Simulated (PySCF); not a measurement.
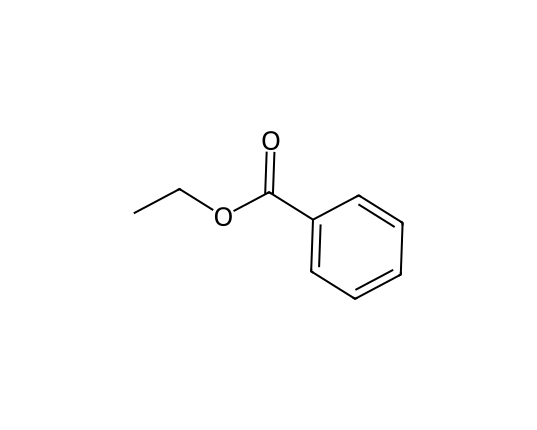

A structural formula.

**Give its SMILES.**

CCOC(=O)c1ccccc1

**Give the formula, hydrogens included.**

C9H10O2.

**An optimisation with PBE0-D3(BJ)/def2-SVP gave a structure of which point group?**

C1. Other conformers may differ.

The parts below concern this one geometry. Atoms keep their numbers from picture to picture. The geometry was computed by an optimisation with PBE0-D3(BJ)/def2-SVP. No frequency run is at hand to confirm it as a minimum.

## Charges

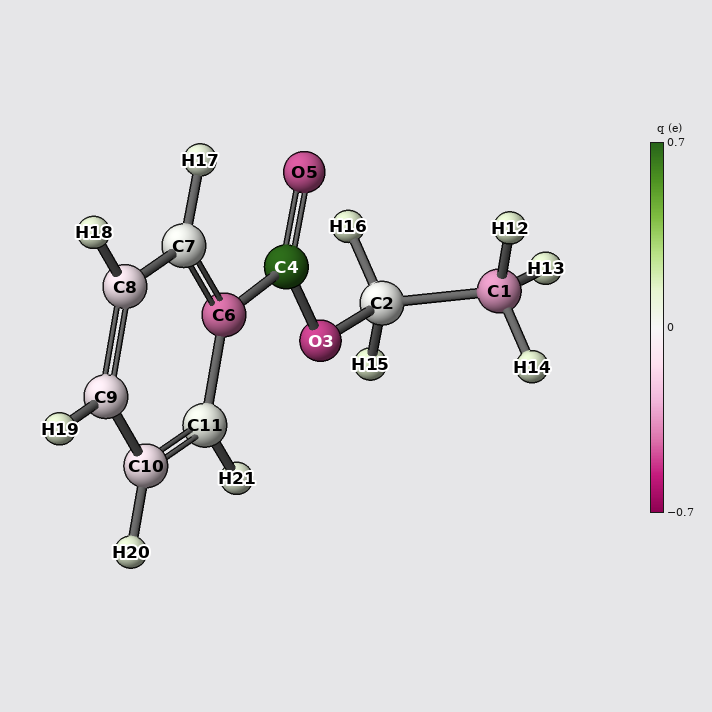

Atoms are coloured by their Mulliken charges. No frequency run is at hand to confirm it as a minimum. Properties computed with PBE0/pcSseg-1 in acetonitrile (IEF-PCM) (PySCF 2.14.0).

**Which atom carries the highest charge (most positive or least negative)?**

C4 (0.68 e).

**And the lowest?**

O3 (−0.50 e).

List the Mulliken charges.

```csv
atom,value (e)
C1,−0.33
C2,0.01
O3,−0.50
C4,0.68
O5,−0.46
C6,−0.42
C7,0.02
C8,−0.09
C9,−0.08
C10,−0.09
C11,0.03
H12,0.13
H13,0.14
H14,0.13
H15,0.14
H16,0.13
H17,0.10
H18,0.12
H19,0.12
H20,0.12
H21,0.10
```

## Dipole moment

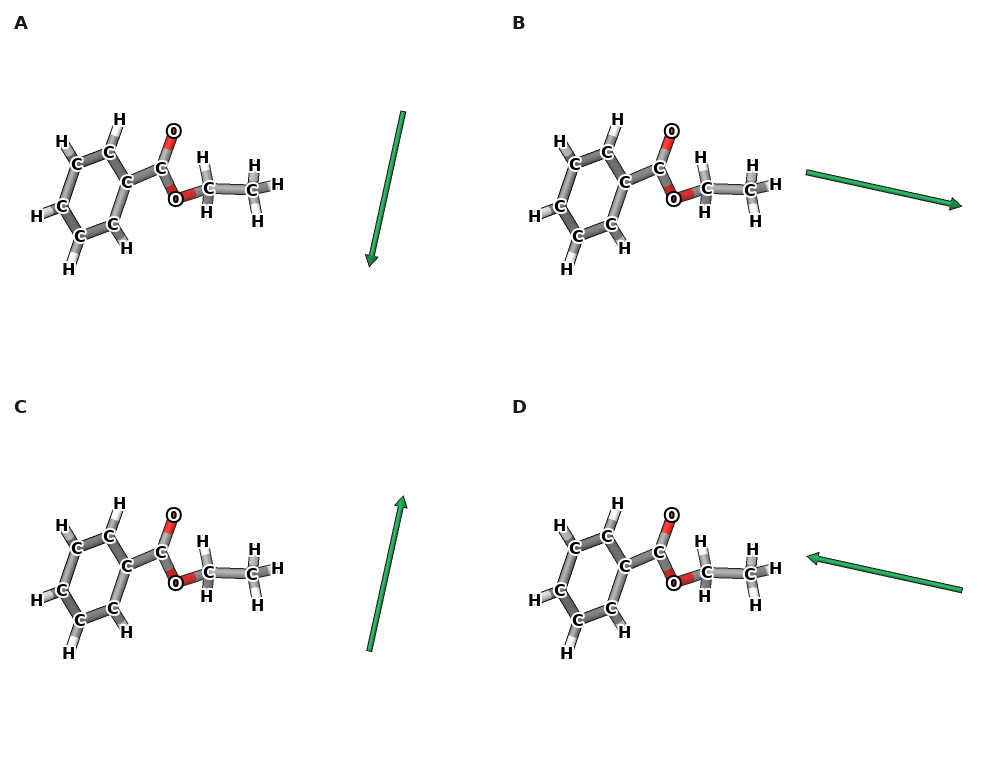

The same molecule four times, each with an arrow. No frequency run is at hand to confirm it as a minimum. Properties computed with PBE0/pcSseg-1 in methanol (IEF-PCM) (PySCF 2.14.0).

**Which arrow points along the dipole moment, from the negative to the positive end?**

A. The dipole moment is 2.57 D.

## Ring current

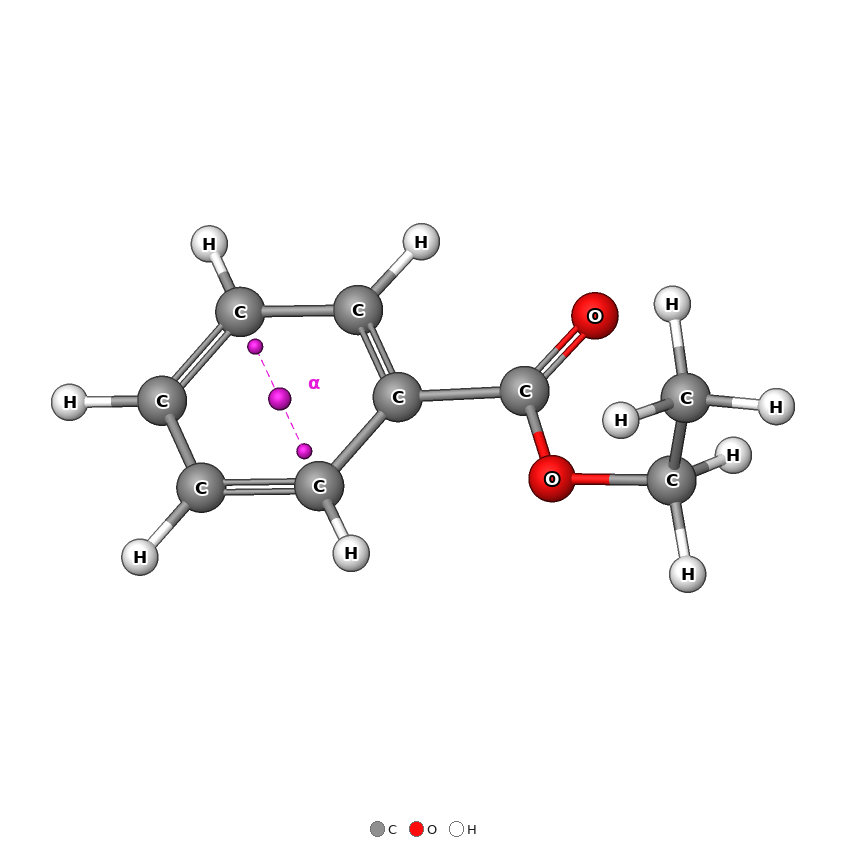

The small points mark where nucleus-independent chemical shifts (NICS) were computed: at the centre of each lettered ring and 1 Å above and below it. No frequency run is at hand to confirm it as a minimum. Level of theory: GIAO PBE0/pcSseg-1 NMR shielding, non-relativistic, IEF-PCM chloroform (PySCF 2.14.0).

Give NICS(0), NICS(1) and the out-of-plane component NICS(1)zz for each ring (means of the two sides).

| ring | members | NICS(0) | NICS(1) | NICS(1)zz |
| --- | --- | --- | --- | --- |
| α | C6 | −8.4 | −11.4 | −27.9 |

Values in ppm.

**What do the values say about the ring currents?**

Ring α: diatropic, as in an aromatic ring. NICS is one index among several.

Mulliken values depend strongly on the basis set and can even reverse the polarity of a bond.

Wall times with 21 atoms in the input: PBE0/pcSseg-1 NMR shielding (3 runs), 2.4 to 2.7 min each; PBE0-D3(BJ)/def2-SVP geometry optimisation, 10 min. They ran on one thread (processor not recorded). The times give a sense of scale, and aren't a controlled comparison.
